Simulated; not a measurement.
# Single-point calculation, with input and output: GeW

GeW (4 atoms in the cell), computed with DFT, PBE, plane waves, PAW, no spin polarisation.

The structure was made by a generator, so it may or may not be a known phase. Figures and captions count atoms from 1; the log counts them from 0 in places.

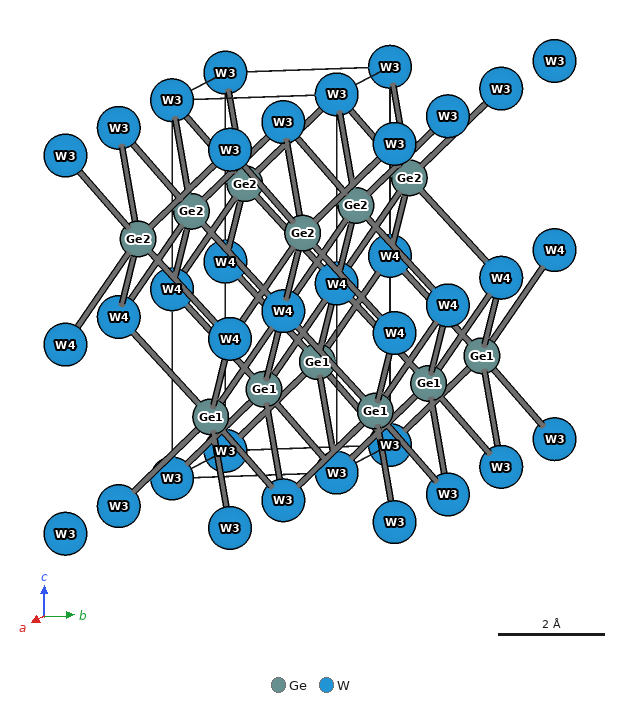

**Figure 1.** The input geometry (ball-and-stick view of the cell of the calculation, repeated 3 × 2 × 1, seen slightly off an axis; atoms are numbered from 1 in the order of the input). Near neighbours in the crystal (not all of them lie inside the picture): Ge has 6 W at 2.59 Å; W has 6 Ge at 2.59 Å.

Input:
```yaml
crystal:
  lattice:
    - [3.190814594, 0.0, 0.0]
    - [-1.595407297, 2.7633264971, 0.0]
    - [0.0, 0.0, 7.2972689881]
  atoms:
    - { symbol: Ge, position: [0.3333333333, 0.6666666667, 0.25] }
    - { symbol: Ge, position: [0.6666666667, 0.3333333333, 0.75] }
    - { symbol: W, position: [0.0, 0.0, 0.0] }
    - { symbol: W, position: [0.0, 0.0, 0.5] }
kpoints:
  mp_grid: { grid: [18, 18, 6] }
hamiltonian:
  xc: pbe
scf:
  occupations: { method: gaussian, width: 0.2 }
  mixing: { algorithm: broyden, beta: 0.1 }
output:
  forces: true
  eigenvalues: true
  stress: true
accuracy: medium
```

Run on 1 thread of AMD EPYC (Zen 3), 32 GiB of memory available, shared host.

Launched with:
```bash
dft run input.yaml --threads 1 --pin off --max-ram 2560MiB --backend cpu --events-out ev --progress --plain --runs-dir out
```

What the program printed:
```
Engine: dft, x86_64-unknown-linux-gnu
Pseudopotentials: kind: paw
Pseudopotential: Ge, paw, valence charge 14, recommended cutoff 420 eV (normal), Ge.paw
Pseudopotential: W, paw, valence charge 14, recommended cutoff 420 eV (normal), W.paw
Functional definition: PBE
  parameter kappa = 0.804
  parameter beta = 0.06672455060314922
  exchange = pbe_x(kappa = kappa, mu = beta*pi^2/3)
  correlation = pbe_c(beta = beta)
Crystal: 4 atoms, lattice volume = 64.342 Å³
Basis set: ecut = 420 eV, 1273 PW (Γ), exchange–correlation on 48×48×100 points (8 copies of the dense FFT grid, shifted against one another)
Bands: 34, of which v1, the nominal top of the filled ones, is band 28 counted from 1 (27 counted from 0)
Symmetry: 24 space group operations
Space group: P63/mmc (ITA 194), of the structure as read, at distance tolerance 4.0e-5 Å
k-points: 148 of 1944
Non-local potential: Ge, projectors of the file, l = 0: 2, l = 1: 2, l = 2: 3, l = 3: 1
Non-local potential: W, projectors of the file, l = 0: 3, l = 1: 2, l = 2: 2, l = 3: 1
PAW form: soft (Blöchl's): semilocal exchange-correlation on the pseudo side does not see the compensation charge
PAW one-centre angular grid: Ge, 590 points (default); XC on 64 Gauss nodes
PAW one-centre angular grid: W, 590 points (default); XC on 64 Gauss nodes
Initial density: superposition of atomic densities (neutral atoms: chi_scale 0, normalization atom), corrected by the library's trained network
Initial wavefunctions: pseudopotential atomic-orbital guess
Functional: x = pbe(κ = 0.804, μ = 0.2195149727645171), c = pbe(β = 0.06672455060314922)
SCF iter   1: F=—  HF=-29358.658889 eV  |F-HF|=—  |Δ(HF+E_count)|=         —  Δρ=4.06e-3  dr2=1.38e-2  ethr=1.77e-3  ⟨swp⟩=5.2  Hψ=20224  notcnv=0
preconditioner: auto → Kerker (q_TF=auto, 2.666 Å⁻¹)  [metal: Δε(μ)=0.024 eV  Ē_g=16.821 eV  σ=0.200 eV  W_gap=0.07  n_scr=24 (ndim 8)  ℏωp=29.3 eV  f_vac=0.000  D(μ)=1.79/eV (n_scr^D=4)]
SCF iter   2: F=—  HF=-29358.658297 eV  |F-HF|=—  |Δ(HF+E_count)|=   5.92e-4  Δρ=3.63e-3  dr2=1.09e-2  ethr=2.47e-5  ⟨swp⟩=1.2  Hψ=6318  notcnv=0  κ⁻¹=1.0e0(r=1)
SCF iter   3: F=—  HF=-29358.656844 eV  |F-HF|=—  |Δ(HF+E_count)|=   1.45e-3  Δρ=8.64e-4  dr2=2.95e-4  ethr=1.95e-5  ⟨swp⟩=2.0  Hψ=6405  notcnv=0  κ⁻¹=1.1e-4(r=2)
SCF iter   4: F=—  HF=-29358.656782 eV  |F-HF|=—  |Δ(HF+E_count)|=   6.16e-5  Δρ=8.04e-4  dr2=2.32e-4  ethr=5.27e-7  ⟨swp⟩=2.2  Hψ=8792  notcnv=0  κ⁻¹=8.9e-5(r=3)
SCF iter   5: F=—  HF=-29358.656976 eV  |F-HF|=—  |Δ(HF+E_count)|=   1.94e-4  Δρ=2.94e-4  dr2=3.30e-5  ethr=4.15e-7  ⟨swp⟩=2.0  Hψ=9039  notcnv=0  κ⁻¹=5.1e-6(r=4)
SCF iter   6: F=—  HF=-29358.656983 eV  |F-HF|=—  |Δ(HF+E_count)|=   6.90e-6  Δρ=2.79e-4  dr2=7.61e-5  ethr=5.90e-8  ⟨swp⟩=2.0  Hψ=9138  notcnv=0  κ⁻¹=1.6e-6(r=5)
SCF iter   7: F=—  HF=-29358.656940 eV  |F-HF|=—  |Δ(HF+E_count)|=   4.33e-5  Δρ=9.42e-5  dr2=3.09e-6  ethr=5.90e-8  ⟨swp⟩=2.0  Hψ=9079  notcnv=0  κ⁻¹=6.5e-7(r=6)
SCF iter   8: F=—  HF=-29358.656943 eV  |F-HF|=—  |Δ(HF+E_count)|=   3.78e-6  Δρ=4.57e-5  dr2=1.68e-6  ethr=5.52e-9  ⟨swp⟩=2.0  Hψ=9074  notcnv=0  κ⁻¹=3.7e-8(r=7)
SCF iter   9: F=—  HF=-29358.656943 eV  |F-HF|=—  |Δ(HF+E_count)|=   2.48e-7  Δρ=2.68e-5  dr2=4.27e-7  ethr=3.00e-9  ⟨swp⟩=3.0  Hψ=9326  notcnv=0  κ⁻¹=3.0e-8(r=8)
SCF iter  10: F=-29358.656943 eV  HF=-29358.656943 eV  |F-HF|=1.14e-8  |Δ(HF+E_count)|=   1.30e-7  Δρ=4.24e-6  dr2=4.07e-9  ethr=1.79e-10  ⟨swp⟩=5.3  Hψ=21061  notcnv=0
SCF 1 converged in 10 iterations: F = -29358.656943 eV  dr2 = 4.07e-9
  greatest PAW one-centre occupation: 0.999 electrons in one spin orbital (limit 2), on the W atom at site 3 (counted from 0), in its partial waves of l = 0
```

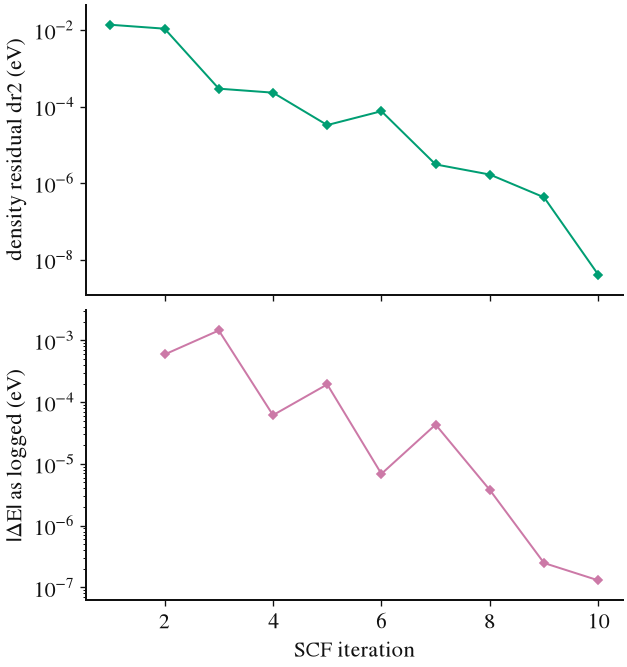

**Figure 2.** Convergence of the self-consistent field: density residual dr2 and size of the energy change against the SCF iteration. The residual comes down, with one marked jump up, by a factor of about 2.5, at step 6.

```
SCF converged after 10 iterations
Stability not checked: this state was not tested for a lower state beside it, because the mixer in use, unlike msr1, does not test its closes by its own steps (another_mixer; see scf.mixing.algorithm and scf.lower_state_search)
Free energy (F): -29358.656943 eV
Harris-Foulkes:  -29358.656943 eV  (|F-HF|=1.14e-8)
Internal energy: -29358.620633 eV  (E = F + TS)
E sigma→0 (E₀):  -29358.638788 eV
Entropy (-TS):   -0.036310 eV (-9.077 meV/atom)
Fermi energy:    17.622484 eV
--- Per-component energies (eV) ---
  E_band       = -338.553707
  E_kinetic    = 1126.866712
  E_local      = -5351.028671  (includes V_loc(G=0)·N_el)
  E_nonlocal   = 841.940310
  E_hartree    = 2266.010712
  E_xc         = -686.199634
  E_vxc        = -608.656908  (∫ρ·V_xc dr)
  E_paw        = -21167.042259  (= ΣΔE_a)
  E_vpaw       = -879.698531  (= ΣTr[D̂ρ^β])
  E_aug_tail   = 0.000348  (compensation charges beyond the density's cutoff)
  E_ewald      = -6389.168151
  E_smearing   = -0.036310  (= −TS)
  E_closure    = 0.000000  (closes the sum)
  Σ components = -29358.656943   (vs F -29358.656943, Δ=0.00e0)
--- Forces (eV/Å), atoms counted from 1 ---
  atom   1  Ge    -0.00000000    -0.00000000     0.00000000
  atom   2  Ge     0.00000000     0.00000000     0.00000000
  atom   3  W      0.00000000     0.00000000    -0.00000000
  atom   4  W      0.00000000     0.00000000     0.00000000
  max |Σ_I F_I| component: 1.85e-17 eV/Å
--- Stress (GPa, compression-positive) ---
       -0.013980       0.000000       0.000000
        0.000000      -0.013980       0.000000
        0.000000       0.000000       0.155682
  P = ⅓ Tr σ = 0.0426 GPa (0.426 kbar)
--- Band table (eV; the first three rows and the last of 148) ---
  k-point 0: bands = ["-56.3607", "-56.3595", "-20.7621", "-20.6954", "-20.4608", "-20.4608", "-20.4575", "-20.4575", "-6.7032", "-6.7032", "-6.6945", "-6.6945", "-6.6637", "-6.6637", "-6.6536", "-6.6464", "-6.6464", "-6.6443", "5.0228", "7.3612", "9.8904", "13.9015", "15.9164", "15.9164", "16.8524", "16.8524", "16.9879", "17.7168", "17.7168", "17.7562", "18.7279", "18.7279", "22.7397", "22.7397"]
  k-point 1: bands = ["-56.3606", "-56.3596", "-20.7577", "-20.6999", "-20.4606", "-20.4606", "-20.4577", "-20.4577", "-6.7027", "-6.7027", "-6.6952", "-6.6952", "-6.6624", "-6.6624", "-6.6530", "-6.6475", "-6.6475", "-6.6450", "5.1205", "7.0502", "10.2964", "13.6820", "15.9721", "15.9721", "16.7824", "16.7824", "16.9720", "17.6626", "17.7624", "17.7624", "18.6183", "18.6183", "22.9953", "22.9953"]
  k-point 2: bands = ["-56.3604", "-56.3598", "-20.7456", "-20.7122", "-20.4600", "-20.4600", "-20.4583", "-20.4583", "-6.7013", "-6.7013", "-6.6970", "-6.6970", "-6.6590", "-6.6590", "-6.6513", "-6.6505", "-6.6505", "-6.6467", "5.4076", "6.4476", "11.1712", "13.0571", "16.1290", "16.1290", "16.5965", "16.5965", "17.0106", "17.4331", "17.8962", "17.8962", "18.3704", "18.3704", "23.6613", "23.6613"]
  k-point 147: bands = ["-56.3426", "-56.3426", "-20.6771", "-20.6771", "-20.6719", "-20.6719", "-20.6679", "-20.6679", "-6.6779", "-6.6779", "-6.6715", "-6.6715", "-6.6703", "-6.6703", "-6.6587", "-6.6587", "-6.6111", "-6.6111", "9.5008", "9.5008", "12.8988", "12.8988", "13.2666", "13.2666", "14.0259", "14.0259", "16.2767", "16.2767", "20.0059", "20.0059", "20.3073", "20.3073", "20.6795", "20.6795"]
```

Summary:

| quantity | value |
| --- | --- |
| outcome | converged |
| space group (tolerance 0.01 Å) | P6₃/mmc (194) |
| electrons treated | 56 |
| free energy | −29358.6569 eV |
| Fermi energy | 17.622 eV |
| gap on the k-point mesh | none (metallic) |
| pressure | 0.04 GPa |
| largest force (length of the vector) | under 0.001 eV/Å |
| wall time | 16 s |
| peak memory | 0.56 GiB |

Remarks:

Settings chosen away from the usual ones: scf.occupations.width set to 0.2 (from 0.1); scf.mixing.algorithm set to broyden; scf.mixing.beta set to 0.1; accuracy set to medium; basis.ecutwfc removed. These settings are looser than, or depart from, a standard set-up, so the numbers are not reference values for this system. Spin–orbit coupling is left out, which matters for W.
